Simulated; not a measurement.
# AlH3 (model cell, started as ReO3 type): a soft mode frozen in, part 3 of 3

Which phase does AlH3 (model cell, started as ReO3 type) fall into along its unstable mode, and how much energy does it gain?

DFT PBEsol, scalar-relativistic, plane waves, PAW.

So far. Step 5 (Energy along the mode, all amplitudes (two of the runs …): The lowest of the steps tried is at 0.45 Å, 7.04 meV/atom below the parent; the bottom of the well need not coincide with a step. Step 7 (The new phase in its own primitive cell): The largest force component left is 0.62 meV/Å and the pressure is -0.003 GPa, within the tolerances set. The cell now holds 8.67 Å³/atom. The relaxed cell has a, b, c = 4.801, 6.452, 4.479 Å (conventional setting).

The structure was built from a prototype and need not be the compound's stable phase.

## 8. Modes of the new phase, k-mesh 8×8×8

A relaxed structure may still be a saddle point, so its zone-centre modes are computed. The response to a homogeneous field gives the Born charges and the dielectric tensor, and its change with displacement the Raman tensors.

File input.yaml:

```yaml
crystal:
  lattice:
    - [-2.4006196416, 3.2261957219, 2.2395709014]
    - [2.4006196416, -3.2261957219, 2.2395709014]
    - [2.4006196416, 3.2261957219, -2.2395709014]
  atoms:
    - { symbol: Al, position: [0.0, 0.0, 0.0] }
    - { symbol: Al, position: [0.5, 0.0, 0.5] }
    - { symbol: H, position: [0.1767628966, 0.0, 0.6767628966] }
    - { symbol: H, position: [0.8232371034, 0.0, 0.3232371034] }
    - { symbol: H, position: [0.1767628966, 0.5, 0.1767628966] }
    - { symbol: H, position: [0.8232371034, 0.5, 0.8232371034] }
    - { symbol: H, position: [0.6061239475, 0.8561239475, 0.75] }
    - { symbol: H, position: [0.3938760525, 0.1438760525, 0.25] }
kpoints:
  mp_grid: { grid: [8, 8, 8] }
hamiltonian:
  xc: pbesol
scf:
  occupations: { method: fixed }
output:
  eigenvalues: true
phonons:
  method: dfpt
  dielectric: true
  rigid_motions: translations
  raman: true
```

Run with:

```bash
dft run input.yaml --threads 4 --pin off --max-ram 7168MiB --backend cpu --events-out ev --progress --plain --runs-dir out
```

Numbers of over 12 decimals in the logs are rounded to 6 here.

Log:

```text
[...]
Crystal: 8 atoms, lattice volume = 69.381 Å³
Basis set: ecut = 420 eV, 1357 PW (Γ), exchange–correlation on 64×64×64 points (8 copies of the dense FFT grid, shifted against one another)
Bands: 14, of which v1, the nominal top of the filled ones, is band 6 counted from 1 (5 counted from 0)
Symmetry: 8 space group operations
k-points: 260 of 512 (irreducible under 1 space group operation, time reversal used)
[...]
SCF iter   1: F=—  HF=-1142.883259 eV  |F-HF|=—  |Δ(HF+E_count)|=         —  Δρ=7.84e-3  dr2=2.93e-2  ethr=1.77e-3  ⟨swp⟩=4.9  Hψ=19123  notcnv=0  defer=1410
[...]
SCF iter   7: F=-1142.874002 eV  HF=-1142.874002 eV  |F-HF|=6.82e-12  |Δ(HF+E_count)|=  6.21e-11  Δρ=9.29e-8  dr2=4.01e-12  ethr=1.00e-12  ⟨swp⟩=11.2  Hψ=25069  notcnv=0
SCF 1 converged in 7 iterations: F = -1142.874002 eV  dr2 = 4.01e-12
[...]
NSCF: frozen V_eff on 4 k-points
DFPT response loops at Γ: preconditioner auto → none (the input reference at scf.mixing.eps_inf says where Resta's filter doesn't serve); β = 0.50; Broyden in place of MSR1
── the response to a field inside a basis, on 10×10×10 k-points: an SCF that follows is theirs, and a resumed run solves both again ──
Bands: 7, of which v1, the nominal top of the filled ones, is band 6 counted from 1 (5 counted from 0)
k-points: 170 of 1000
[...]
Eigensolver: Dense (170 Hₖ)
SCF iter   1: F=—  HF=-1142.874723 eV  |F-HF|=—  |Δ(HF+E_count)|=         —  Δρ=2.69e-4  dr2=8.34e-6  ethr=1.00e-1
[...]
SCF iter   4: F=-1142.874734 eV  HF=-1142.874734 eV  |F-HF|=5.68e-12  |Δ(HF+E_count)|=   6.06e-9  Δρ=2.42e-7  dr2=3.11e-11  ethr=4.69e-11
SCF 1 converged in 4 iterations: F = -1142.874734 eV  dr2 = 3.11e-11
[...]
SCF converged after 7 iterations
Free energy (F): -1142.874002 eV
[...]
Internal energy: -1142.874002 eV  (E = F + TS)
E sigma→0 (E₀):  -1142.874002 eV
Fermi energy:    2.153044 eV
[...]
--- Band table (eV; the first three rows and the last of 260) ---
  k-point 0: bands = [... 2 lower, -1.0238, -0.8961, 0.7307, 0.8197, 2.9701, 6.5028, 6.9807, 7.1468, ... 4 higher]
  k-point 1: bands = [... 2 lower, -1.0590, -0.9116, 0.5857, 0.7442, 3.4725, 6.6355, 6.8624, 7.0808, ... 4 higher]
  k-point 2: bands = [... 2 lower, -0.9343, -0.9171, 0.2001, 0.4951, 4.2511, 6.3824, 6.9713, 7.3007, ... 4 higher]
  k-point 259: bands = [... 2 lower, -2.7646, -2.6156, -2.3255, 2.1530, 4.9957, 7.7073, 8.9996, 9.3671, ... 4 higher]
--- Phonons (Γ-DFPT): 9 representative perturbations + reference, on 260 of 512 k-points (Σ response iterations 27) ---
  k mesh reduced under 1 symmetry operation, with k and −k counted as one. Each operation leaves every solved perturbation unchanged. A smaller set is not considered because the run solves the response to a homogeneous field
  ASR residual: 2.770e-5 → 0.000e0 eV/Å²; symmetrization residual: 1.784e-7 eV/Å²
  ASR residual per site (eV/Å²): 8.56e-6 8.56e-6 2.77e-5 2.77e-5 2.77e-5 2.77e-5 1.05e-5 1.05e-5
  Γ frequencies (cm⁻¹): -329.45 0.00 0.00 0.00 299.98 305.96 362.46 525.34 554.49 571.82 606.76 731.01 756.85 808.70 834.06 892.26 935.66 1025.29 1499.44 1603.00 1656.53 1797.37 1826.78 2025.46
  ε∞ (high-frequency dielectric tensor):
        4.665419     0.000000     0.000000
        0.000000     4.743586     0.000000
        0.000000     0.000000     4.407852
  softest optical mode at Γ: -329.45 cm⁻¹; the repairs (sum rule, projections) moved no ω² at Γ by more than (2.95 cm⁻¹)²
  Born effective charges Z* (e; rows j = field, columns β = displacement):
    site 0:
         2.79467   -0.00000    0.00000
        -0.00000    2.66319    0.47129
        -0.00000   -0.52388    2.57389
    site 1:
         2.79467   -0.00000    0.00000
        -0.00000    2.66319   -0.47129
         0.00000    0.52388    2.57389
    site 2:
        -1.08671    0.00000    0.44462
         0.00000   -0.61648   -0.00000
         0.44761   -0.00000   -0.96693
    site 3:
        -1.08671    0.00000    0.44462
         0.00000   -0.61648   -0.00000
         0.44761   -0.00000   -0.96693
    site 4:
        -1.08671   -0.00000   -0.44462
        -0.00000   -0.61648   -0.00000
        -0.44761   -0.00000   -0.96693
    site 5:
        -1.08671   -0.00000   -0.44462
        -0.00000   -0.61648   -0.00000
        -0.44761   -0.00000   -0.96693
    site 6:
        -0.62126    0.00000   -0.00000
         0.00000   -1.43023   -0.00000
        -0.00000   -0.00000   -0.64003
    site 7:
        -0.62126    0.00000   -0.00000
         0.00000   -1.43023   -0.00000
        -0.00000   -0.00000   -0.64003
  Z* charge neutrality: 7.946e-4 e pre-enforcement
  solved inside a basis spanned on kpoints, on 10×10×10 k-points: ε∞ is read to err by 1.5e-2, Z* by 1.1e-2 e (field_mesh: kpoints solves on kpoints); Z* is corrected for what the basis lacks
  Raman tensors (in the event stream and the table raman_tensors.tsv): an entry may err by 1.2e-2 Å², one of the second-order susceptibility by 3.0e-20 pm/V (basis, points and sum rule); their sum over the sites missed zero by 8.882e-16 Å² ahead of its enforcement
  optical modes at Γ without the LO–TO term, one row a degenerate level:
      ω (cm⁻¹)  modes    IR ((D/Å)²/amu)  static Raman (Å⁴/amu)  depolarisation
       -329.45      1             0.0000                12.2095           0.750
        299.98      1            10.1916                 0.0000               —
        305.96      1             4.8176                 0.0000               —
        362.46      1             0.0000                 0.0000               —
        525.34      1            63.6410                 0.0000               —
        554.49      1             0.0000               125.8978           0.750
        571.82      1            29.1171                 0.0000               —
        606.76      1             0.4748                 0.0000               —
        731.01      1             0.0000              1853.9480           0.016
        756.85      1            58.3567                 0.0000               —
        808.70      1             0.0000                 0.0000               —
        834.06      1             0.0000                 2.6637           0.750
        892.26      1            26.5792                 0.0000               —
        935.66      1             0.0000                15.4568           0.750
       1025.29      1             0.0000                10.5689           0.605
       1499.44      1             0.0000               212.9407           0.750
       1603.00      1             0.0000               115.7659           0.750
       1656.53      1            72.3906                 0.0000               —
       1797.37      1            93.1215                 0.0000               —
       1826.78      1            73.9741                 0.0000               —
       2025.46      1             0.0000                14.9991           0.750
  optical modes at Γ + LO–TO along q̂ = [1.0000, 0.0000, 0.0000]:
      ω (cm⁻¹)  modes    IR ((D/Å)²/amu)  static Raman (Å⁴/amu)  depolarisation
       -329.45      1             0.0000                12.2095           0.750
        299.98      1            10.1916                 0.0000               —
        305.96      1             4.8176                 0.0000               —
        362.46      1             0.0000                 0.0000               —
        554.49      1             0.0000               125.8978           0.750
        571.82      1            29.1171                 0.0000               —
        606.00      1             0.0410                 0.0000               —
        731.01      1             0.0000              1853.9480           0.016
        756.85      1            58.3567                 0.0000               —
        786.77      1            40.9782                 0.0000               —
        808.70      1             0.0000                 0.0000               —
        834.06      1             0.0000                 2.6637           0.750
        892.26      1            26.5792                 0.0000               —
        935.66      1             0.0000                15.4568           0.750
       1025.29      1             0.0000                10.5689           0.605
       1499.44      1             0.0000               212.9407           0.750
       1603.00      1             0.0000               115.7659           0.750
       1656.53      1            72.3906                 0.0000               —
       1826.78      1            73.9741                 0.0000               —
       1981.03      1           116.2180                 0.0000               —
       2025.46      1             0.0000                14.9991           0.750
  optical modes at Γ + LO–TO along q̂ = [0.0000, 1.0000, 0.0000]:
      ω (cm⁻¹)  modes    IR ((D/Å)²/amu)  static Raman (Å⁴/amu)  depolarisation
       -329.45      1             0.0000                12.2095           0.750
[...]
554.49      1             0.0000               125.8978           0.750
[...]
731.01      1             0.0000              1853.9480           0.016
[...]
834.06      1             0.0000                 2.6637           0.750
[...]
935.66      1             0.0000                15.4568           0.750
[...]
1025.29      1             0.0000                10.5689           0.605
[...]
optical modes at Γ + LO–TO along q̂ = [0.0000, 0.0000, 1.0000]:
      ω (cm⁻¹)  modes    IR ((D/Å)²/amu)  static Raman (Å⁴/amu)  depolarisation
[...]
554.49      1             0.0000               125.8978           0.750
        606.76      1             0.4748                 0.0000               —
        672.34      1             9.6403                 0.0000               —
        731.01      1             0.0000              1853.9480           0.016
        756.85      1            58.3567                 0.0000               —
        808.70      1             0.0000                 0.0000               —
        834.06      1             0.0000                 2.6637           0.750
        935.66      1             0.0000                15.4568           0.750
       1002.77      1            29.8526                 0.0000               —
       1025.29      1             0.0000                10.5689           0.605
       1499.44      1             0.0000               212.9407           0.750
       1603.00      1             0.0000               115.7659           0.750
       1656.53      1            72.3906                 0.0000               —
       1797.37      1            93.1215                 0.0000               —
       1981.50      1            94.1510                 0.0000               —
       2025.46      1             0.0000                14.9991           0.750
```

The job ended after 1.9 min (4 threads of Arm Neoverse V2, shared host; peak memory 1.4 GiB; 7.5 min of CPU time).

This step gave:

* sum-rule residual before enforcement: 2.77e-5 eV/Å²
* miss of the charge sum rule: 7.95e-4 e
* estimated error of the dielectric tensor: 0.01454
* estimated error of the Born charges: 0.01102 e
* point group: mmm
* highest optical mode at the zone centre (no LO-TO term): 2025 cm⁻¹
* lowest optical zone-centre mode: -329.4 cm⁻¹
* mean high-frequency dielectric constant: 4.606
* largest Born charge (third of the trace): 2.677 e
* top of the zone-centre spectrum with the field: 2025 cm⁻¹

Without the LO-TO term. Patterns of degenerate modes are one choice out of their space. The modes at Γ (shares of kinetic energy by element, %) (negative means imaginary):

```
mode  frequency (cm⁻¹)  symmetry  Al %  H %
   1            -329.4       B1g     0  100
   2               0.0  acoustic    90   10
   3               0.0  acoustic    90   10
   4               0.0  acoustic    90   10
   5             300.0       B2u    87   13
   6             306.0       B1u    92    8
   7             362.5        Au    91    9
   8             525.3       B3u     8   92
   9             554.5       B2g     0  100
  10             571.8       B1u     6   94
  11             606.8       B3u     0  100
  12             731.0        Ag     0  100
  13             756.9       B2u    21   79
  14             808.7        Au     9   91
  15             834.1       B3g     0  100
  16             892.3       B1u    10   90
  17             935.7       B2g     0  100
  18            1025.3        Ag     0  100
  19            1499.4       B3g     0  100
  20            1603.0       B1g     0  100
  21            1656.5       B2u     2   98
  22            1797.4       B3u     2   98
  23            1826.8       B1u     2   98
  24            2025.5       B3g     0  100
```

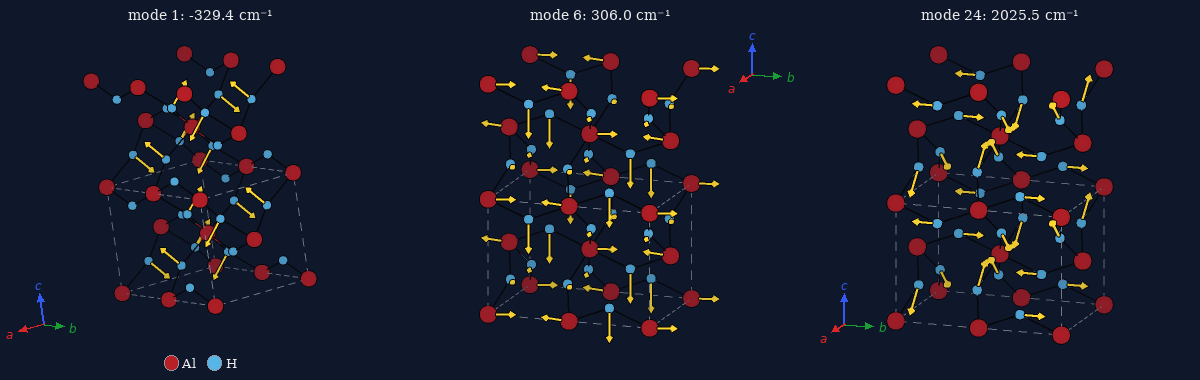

Displacement patterns of modes 1, 6 and 24 at Γ; arrows are exaggerated. 1×1×2 conventional cells are drawn. Some periodic images of atoms are drawn too.

Optical modes at the zone centre, without and with the macroscopic field of the longitudinal modes; each column is sorted by frequency, so a row need not hold one and the same mode. Modes with and without the field, by row:

```
rank among optical modes  no field (cm⁻¹)  q along (1, 0, 0) (cm⁻¹)  q along (0, 1, 0) (cm⁻¹)  q along (0, 0, 1) (cm⁻¹)
                       1           -329.4                    -329.4                    -329.4                    -329.4
                       2              300                       300                       306                       300
                       3              306                       306                     350.3                     328.4
                       4            362.5                     362.5                     362.5                     362.5
                       5            525.3                     554.5                     525.3                     525.3
                       6            554.5                     571.8                     554.5                     554.5
                       7            571.8                       606                     571.8                     606.8
                       8            606.8                       731                     606.8                     672.3
                       9              731                     756.9                       731                       731
                      10            756.9                     786.8                     808.7                     756.9
                      11            808.7                     808.7                     834.1                     808.7
                      12            834.1                     834.1                     892.3                     834.1
                      13            892.3                     892.3                     935.7                     935.7
                      14            935.7                     935.7                     946.3                      1003
                      15             1025                      1025                      1025                      1025
                      16             1499                      1499                      1499                      1499
                      17             1603                      1603                      1603                      1603
                      18             1656                      1656                      1797                      1656
                      19             1797                      1827                      1817                      1797
                      20             1827                      1981                      1827                      1982
                      21             2026                      2026                      2026                      2026
```

Born charge (rows field, columns displacement) (e), principal values of the symmetric part by kind of site:

```
atom  atoms with these values    low  middle   high   mean
 Al1                        2   2.57    2.67   2.79   2.68
  H3                        4  -1.48   -0.62  -0.58  -0.89
  H7                        2  -1.43   -0.64  -0.62  -0.90
```

In full for H7:

```
-0.62  0.00  0.00
 0.00 -1.43  0.00
 0.00  0.00 -0.64
```

High-frequency dielectric tensor:

```
4.67 0.00 0.00
0.00 4.74 0.00
0.00 0.00 4.41
```

Transverse modes; imaginary modes are left out. Lines of the infrared spectrum (strongest = 100):

```
position (cm⁻¹)  label  relative intensity
            300    B2u                  11
            306    B1u                 5.2
            362     Au                 0.0
            525    B3u                  68
            554    B2g                 0.0
            572    B1u                  31
            607    B3u                 0.5
            731     Ag                 0.0
            757    B2u                  63
            809     Au                 0.0
            834    B3g                 0.0
            892    B1u                  29
            936    B2g                 0.0
           1025     Ag                 0.0
           1499    B3g                 0.0
           1603    B1g                 0.0
           1656    B2u                  78
           1797    B3u                 100
           1827    B1u                  79
           2026    B3g                 0.0
```

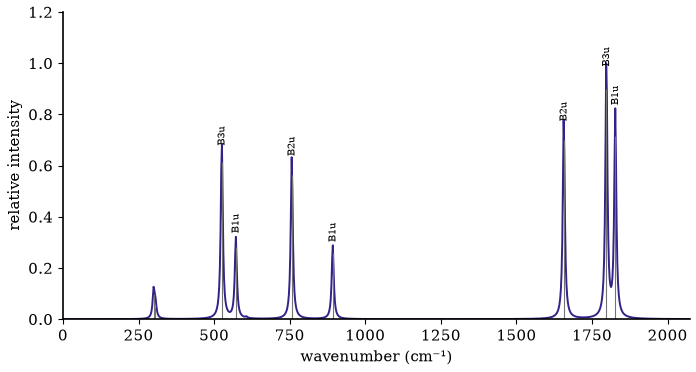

The infrared spectrum, broadened with Lorentzians of width 8 cm⁻¹; bars mark the lines.

Activity x (w_L - w)^4 (n + 1)/w, 532 nm, 300 K; imaginary modes are left out; the tensors are static ones, while 532 nm light lies above the computed direct gap, where resonance would change the heights; modes without the macroscopic field alone. Lines of the Raman spectrum (strongest = 100):

```
position (cm⁻¹)  label  relative intensity
            300    B2u                 0.0
            306    B1u                 0.0
            362     Au                 0.0
            525    B3u                 0.0
            554    B2g                  10
            572    B1u                 0.0
            607    B3u                 0.0
            731     Ag                 100
            757    B2u                 0.0
            809     Au                 0.0
            834    B3g                 0.1
            892    B1u                 0.0
            936    B2g                 0.6
           1025     Ag                 0.4
           1499    B3g                 4.6
           1603    B1g                 2.3
           1656    B2u                 0.0
           1797    B3u                 0.0
           1827    B1u                 0.0
           2026    B3g                 0.2
```

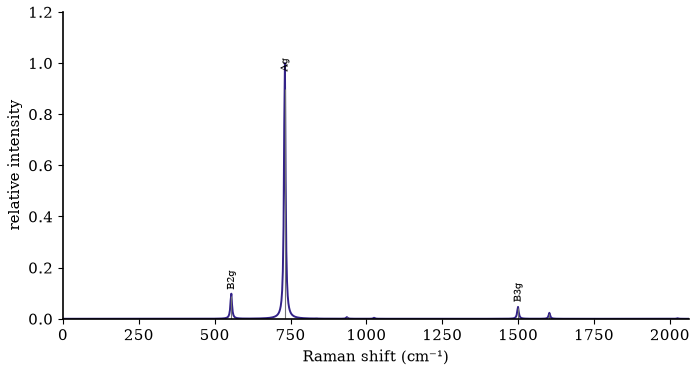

The Raman spectrum, broadened with Lorentzians of width 6 cm⁻¹; bars mark the lines.

Before it was imposed, the acoustic sum rule was missed by 2.8e-5 eV/Å² and the charge sum rule by 7.9e-4 e. Small misses are needed for a sound result but don't prove that mesh and cutoff are converged. The lowest optical mode is imaginary, 329.4i cm⁻¹, so the energy falls along it.

## 9. Summary of results

```json
{
 "unstable mode of the parent": "q = (-0.5, -0.5, -0.5), 315i cm⁻¹",
 "depth at the lowest point sampled": "7.04 meV/atom",
 "largest atomic shift at that point": "0.45 Å",
 "space group reached (within 0.01 Å)": "Imma",
 "energy gained over the parent (first relaxation, on the mesh of the frozen mode)": "23.8 meV/atom",
 "volume per atom, phase reached": "8.67 Å³",
 "gap on the k-mesh, phase reached": "0.817 eV",
 "lowest optical zone-centre mode, phase reached": "-329 cm⁻¹",
 "highest optical mode at the zone centre (no LO-TO term), phase reached": "2025 cm⁻¹"
}
```

**Reading.** Along this mode the structure falls into Imma, 23.8 meV/atom below the parent. At the parent's cell the well is 7.036 meV/atom deep on the steps tried, with its lowest point at a shift of 0.45 Å. Relaxing atoms and cell changes the gain by +16.78 meV/atom against the lowest step (energies at zero smearing). Most of the total comes from this relaxation. The new phase still has an imaginary mode at the zone centre of its cell, so it is a saddle point on the way to a lower structure. Of the 4 patterns followed to their end from this parent, this one ends 16.4 meV/atom above the lowest, R-3c. Each path keeps the symmetry of its pattern, so a lower phase may lie along a pattern not tried. The starting cell was built on a prototype and not taken from a measurement, so the phase need not exist.

[Logs are printed without paths, hosts, clocks, repeated set-up lines and the standing remarks that a program may print on its own settings, such as how far it seeks lower states.]

[Hosts, paths, dates, database ids (printed as entryN), source tags and the programs' standing remarks are cut or masked in the printed files.]
